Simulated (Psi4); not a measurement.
**Single-point calculation, with input and output: CHO (charge +1) (part 1 of 2)**

- system: CHO, charge +1
- method: DLPNO-CCSD(T)/6-31G*, RHF (Psi4 1.11)

The geometry comes from this level: GFN2-xTB.

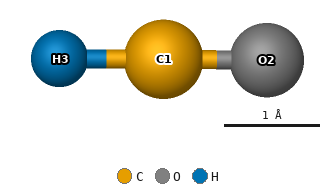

Fig. 1: The structure (ball-and-stick view, seen on its broad side; atoms are numbered from 1 in the order of the input). Bond lengths as drawn: C–H 1.10 Å and C–O 1.09 Å.

**Input file (calc.py)**
```python
import psi4

psi4.set_memory('1600 MB')
psi4.set_num_threads(1)
psi4.set_output_file('cho.out', False)

with open('cho.xyz') as f:
    atoms = ''.join(f.readlines()[2:])
m = psi4.geometry('1 1\n' + atoms + 'symmetry c1')

psi4.set_options({
    'reference': 'rhf',
    'scf_type': 'df',
    'freeze_core': True,
    'pno_convergence': 'normal',
    'df_basis_mp2': 'def2-svp-ri',
})

e_tot, wfn = psi4.energy("dlpno-ccsd(t)/6-31G*", molecule=m, return_wfn=True)
print('E =', round(e_tot, 9))
```

**File cho.xyz**
```
3
CHO
C      0.000660     0.002380     0.000800
O      0.164200     1.060720     0.207090
H     -0.164860    -1.063100    -0.207890
```

Run on 1 thread of AMD EPYC (Zen 3), 16 GiB of memory available, shared host.

Command:
```bash
python calc.py
```

**Output**
```
Psi4 1.11 release

   => Loading Basis Set <=

    Name: 6-31G*
    Role: ORBITAL
    Keyword: BASIS

         ---------------------------------------------------------
                                   SCF
                              RHF Reference
                        1 Threads,   1525 MiB Core
         ---------------------------------------------------------

  ==> Geometry <==

    Molecular point group: c1
    Full point group: Cs

    Geometry (in Angstrom), charge = 1, multiplicity = 1:

       Center              X                  Y                   Z               Mass
    ------------   -----------------  -----------------  -----------------  -----------------
         C            0.135785912380    -0.546681115704    -0.000000000000    12.000000000000
         O           -0.127193638843     0.511726276059     0.000000000000    15.994914619570
         H            0.401875754161    -1.612228962119    -0.000000000000     1.007825032230

  Running in c1 symmetry.

  Rotational constants: A = 13949201.42393  B =      1.52734  C =      1.52734 [cm^-1]
  Rotational constants: A = 418186538201.64160  B =  45788.60112  C =  45788.59611 [MHz]
  Nuclear repulsion =   28.115675119021063

  Charge       = 1
  Multiplicity = 1
  Electrons    = 14
  Nalpha       = 7
  Nbeta        = 7

  ==> Algorithm <==

  SCF Algorithm Type is DF.
  DIIS enabled.
  MOM disabled.
  Fractional occupation disabled.
  Guess Type is SAD.
  Energy threshold   = 1.00e-08
  Density threshold  = 1.00e-08
  Integral threshold = 1.00e-12

  ==> Primary Basis <==

  Basis Set: 6-31G*
    Blend: 6-31G*
    Number of shells: 14
    Number of basis functions: 32
    Number of Cartesian functions: 32
    Spherical Harmonics?: false
    Max angular momentum: 2

   => Loading Basis Set <=

    Name: (6-31G* AUX)
    Role: JKFIT
    Keyword: DF_BASIS_SCF

  ==> Integral Setup <==

  DFHelper Memory: AOs need 0.002 GiB; user supplied 1.118 GiB.
  SCF_SUBTYPE=INCORE selected. In-core MEM_DF algorithm will be used.
  Using in-core AOs.

  ==> MemDFJK: Density-Fitted J/K Matrices <==

    J tasked:                   Yes
    K tasked:                   Yes
    wK tasked:                   No
    Memory [MiB]:              1144
    Algorithm:                 Core
    Schwarz Cutoff:           1E-12
    Mask sparsity (%):       0.0000
    Fitting Condition:        1E-10

   => Auxiliary Basis Set <=

  Basis Set: (6-31G* AUX)
    Blend: CC-PVDZ-JKFIT
    Number of shells: 57
    Number of basis functions: 187
    Number of Cartesian functions: 187
    Spherical Harmonics?: false
    Max angular momentum: 3

  Minimum eigenvalue in the overlap matrix is 4.1502201125E-03.
  Reciprocal condition number of the overlap matrix is 7.4796442832E-04.
    Using symmetric orthogonalization.

  ==> Pre-Iterations <==

  SCF Guess: Superposition of Atomic Densities via on-the-fly atomic UHF (no occupation information).

   -------------------------
    Irrep   Nso     Nmo
   -------------------------
     A         32      32
   -------------------------
    Total      32      32
   -------------------------

  ==> Iterations <==

                           Total Energy        Delta E     RMS |[F,P]|

   @DF-RHF iter SAD:  -112.66993479188490   -1.12670e+02   0.00000e+00
   @DF-RHF iter   1:  -112.89564225310122   -2.25707e-01   1.17300e-02 ADIIS/DIIS
   @DF-RHF iter   2:  -112.93336795420410   -3.77257e-02   9.41290e-03 ADIIS/DIIS
   @DF-RHF iter   3:  -112.96468479124736   -3.13168e-02   1.42493e-03 ADIIS/DIIS
   @DF-RHF iter   4:  -112.96546855446705   -7.83763e-04   1.80553e-04 ADIIS/DIIS
   @DF-RHF iter   5:  -112.96548928836350   -2.07339e-05   2.57128e-05 DIIS
   @DF-RHF iter   6:  -112.96548984401448   -5.55651e-07   5.53690e-06 DIIS
   @DF-RHF iter   7:  -112.96548986315520   -1.91407e-08   1.19871e-06 DIIS
   @DF-RHF iter   8:  -112.96548986415461   -9.99407e-10   1.09328e-07 DIIS
   @DF-RHF iter   9:  -112.96548986416281   -8.19966e-12   1.07482e-08 DIIS
   @DF-RHF iter  10:  -112.96548986416283   -2.84217e-14   1.47161e-09 DIIS
  Energy and wave function converged.

  ==> Post-Iterations <==

    Orbital Energies [Eh]
    ---------------------

    Doubly Occupied:

       1A    -21.051493     2A    -11.771484     3A     -1.898512
       4A     -1.198155     5A     -1.092233     6A     -0.990752
       7A     -0.990752

    Virtual:

       8A     -0.182075     9A     -0.182074    10A     -0.086613
      11A      0.103454    12A      0.383278    13A      0.383278
      14A      0.541330    15A      0.682877    16A      0.723245
      17A      0.902750    18A      0.902750    19A      1.050433
      20A      1.372439    21A      1.372439    22A      1.487122
      23A      1.487124    24A      1.517275    25A      1.931670
      26A      1.931670    27A      2.612230    28A      2.612230
      29A      2.793170    30A      3.112024    31A      4.031033
      32A      4.257427

    Final Occupation by Irrep:
              A
    DOCC [     7 ]
    NA   [     7 ]
    NB   [     7 ]

  @DF-RHF Final Energy:  -112.96548986416283

   => Energetics <=

    Nuclear Repulsion Energy =             28.1156751190210628
    One-Electron Energy =                -204.1755681702153424
    Two-Electron Energy =                  63.0944031870314461
    Total Energy =                       -112.9654898641628336

Computation Completed

Properties will be evaluated at   0.000000,   0.000000,   0.000000 [a0]

Properties computed using the SCF density matrix

 Multipole Moments:

 ------------------------------------------------------------------------------------
     Multipole            Electronic (a.u.)      Nuclear  (a.u.)        Total (a.u.)
 ------------------------------------------------------------------------------------

 L = 1.  Multiply by 2.5417464519 to convert [e a0] to [Debye]
 Dipole X            :          0.0500463            0.3761351            0.4261814
 Dipole Y            :         -0.2038624           -1.5089566           -1.7128190
 Dipole Z            :          0.0000000           -0.0000000            0.0000000
 Magnitude           :                                                    1.7650438

 ------------------------------------------------------------------------------------

	total time  =          1 seconds =       0.02 minutes

  //>>>>>>>>>>>>>>>>>>>>>>>>>>>>>>>>>>>//
  //           DLPNO-CCSD(T)           //
  //<<<<<<<<<<<<<<<<<<<<<<<<<<<<<<<<<<<//

   => Loading Basis Set <=

    Name: (6-31G* AUX)
    Role: RIFIT
    Keyword: DF_BASIS_CC

   --------------------------------------------
                    DLPNO-CCSD
   --------------------------------------------

  DLPNO convergence set to NORMAL.

  Detailed DLPNO thresholds and cutoffs:
    T_CUT_PNO        = 3.3300e-07
    T_DIAG_SCALE     = 3.0000e-02
    T_CORE_SCALE     = 1.0000e-02
    T_CUT_TRACE      = 9.9000e-01
    T_CUT_ENERGY     = 9.9000e-01
    T_CUT_PAIRS      = 1.0000e-04
    T_CUT_PAIRS_MP2  = 1.0000e-06
    T_CUT_PRE        = 1.0000e-06
    T_CUT_DO_PRE     = 3.0000e-02
    T_CUT_MKN        = 1.0000e-03
    T_CUT_PNO_MP2    = 3.3300e-09
    T_CUT_TRACE_MP2  = 9.9900e-01
    T_CUT_ENERGY_MP2 = 9.9700e-01
    T_CUT_DO         = 1.0000e-02
    T_CUT_DO_IJ      = 1.0000e-05
    T_CUT_DO_UV      = 1.0000e-05
    T_CUT_CLMO       = 1.0000e-04
    T_CUT_CPAO       = 1.0000e-04
    S_CUT            = 1.0000e-08
    F_CUT            = 1.0000e-05
    INTS_TOL (AO)    = 1.0000e-10
    MIN_PNOS         =      5

  ==> Basis Set Information <==

   ----------------------------------------------
      NBF   NFRZC   NACT   NDOCC   NVIR   NAUX
   ----------------------------------------------
       32      2      5       7      25    126
   ----------------------------------------------

  ==> Boys Localizer <==

    Convergence =   1.000E-12
    Maxiter     =        1000

    Iteration                   Metric       Residual
    @Boys    0   2.7890327326611404E+00              -
    @Boys    1   7.0485315835771365E+00   1.527232E+00
    @Boys    2   8.3977268034157397E+00   1.914151E-01
    @Boys    3   8.4666246472800246E+00   8.204345E-03
    @Boys    4   8.4674835029178706E+00   1.014401E-04
    @Boys    5   8.4675125393048614E+00   3.429164E-06
    @Boys    6   8.4675126862736434E+00   1.735678E-08
    @Boys    7   8.4675127029596275E+00   1.970589E-09
    @Boys    8   8.4675127030203718E+00   7.173807E-12
    @Boys    9   8.4675127030252213E+00   5.727129E-13

    Boys Localizer converged.

  ==> Crude Prescreening (Determines Semicanonical-MP2 Pairs) <==

    T_CUT_MKN set to 1.000e-01
    T_CUT_DO  set to 2.000e-02

  ==> Forming Local MO Domains <==

    Auxiliary BFs per Local MO:
      Average =   92 AUX BFs (1 atoms)
      Min     =   56 AUX BFs (1 atoms)
      Max     =  112 AUX BFs (2 atoms)

    Projected AOs per Local MO:
      Average =   32 PAOs (3 atoms)
      Min     =   32 PAOs (3 atoms)
      Max     =   32 PAOs (3 atoms)

    Local MOs per Local MO:
      Average =    5 LMOs
      Min     =    5 LMOs
      Max     =    5 LMOs

    Screened 0 of 25 LMO pairs (0.00 %)
             0 pairs met overlap criteria
             5 pairs met energy criteria

    Screened LMO pair energy =  0.000000000000

  ==> Merging LMO Domains into LMO Pair Domains <==

    Auxiliary BFs per Local MO pair:
      Average =  112 AUX BFs (2 atoms)
      Min     =   56 AUX BFs (1 atoms)
      Max     =  126 AUX BFs (3 atoms)

    Local MOs per Local MO pair:
      Average =    5 LMOs
      Min     =    5 LMOs
      Max     =    5 LMOs

    Projected AOs per Local MO pair:
      Average =   32 PAOs (3 atoms)
      Min     =   32 PAOs (3 atoms)
      Max     =   32 PAOs (3 atoms)

  ==> Transforming 3-Index Integrals to LMO/PAO basis <==

  ==> Initial semi-canonical MP2 prescreening of pairs <==

  ==> Semi-Canonical MP2 Pair Prescreening <==

    Eliminated Pairs (SC-LMP2)         = 0
    Surviving Pairs                    = 25
    Surviving Pairs / Non-dipole Pairs = (100.00 %)
    Eliminated Pair dE                 = 0.000000000000

  ==> Refined Prescreening (Determines Strong and Weak Pairs) <==

    T_CUT_MKN reset to 1.000e-03
    T_CUT_DO  reset to 1.000e-02

  ==> Forming Local MO Domains <==

    Auxiliary BFs per Local MO:
      Average =  117 AUX BFs (2 atoms)
      Min     =  112 AUX BFs (2 atoms)
      Max     =  126 AUX BFs (3 atoms)

    Projected AOs per Local MO:
      Average =   32 PAOs (3 atoms)
      Min     =   32 PAOs (3 atoms)
      Max     =   32 PAOs (3 atoms)

    Local MOs per Local MO:
      Average =    5 LMOs
      Min     =    5 LMOs
      Max     =    5 LMOs

  ==> Merging LMO Domains into LMO Pair Domains <==

    Auxiliary BFs per Local MO pair:
      Average =  120 AUX BFs (2 atoms)
      Min     =  112 AUX BFs (2 atoms)
      Max     =  126 AUX BFs (3 atoms)

    Local MOs per Local MO pair:
      Average =    5 LMOs
      Min     =    5 LMOs
      Max     =    5 LMOs

    Projected AOs per Local MO pair:
      Average =   32 PAOs (3 atoms)
      Min     =   32 PAOs (3 atoms)
      Max     =   32 PAOs (3 atoms)

    Coefficient sparsity in AO -> LMO transform:   0.00 %
    Coefficient sparsity in AO -> PAO transform:   0.00 %
    Coefficient sparsity in combined transforms:   0.00 %
```

Time and hardware: the Psi4 run behind this (3 atoms in its input) took 7.2 s of wall time on one thread of AMD EPYC 7R43 (Zen 3). The machine was shared with other jobs.
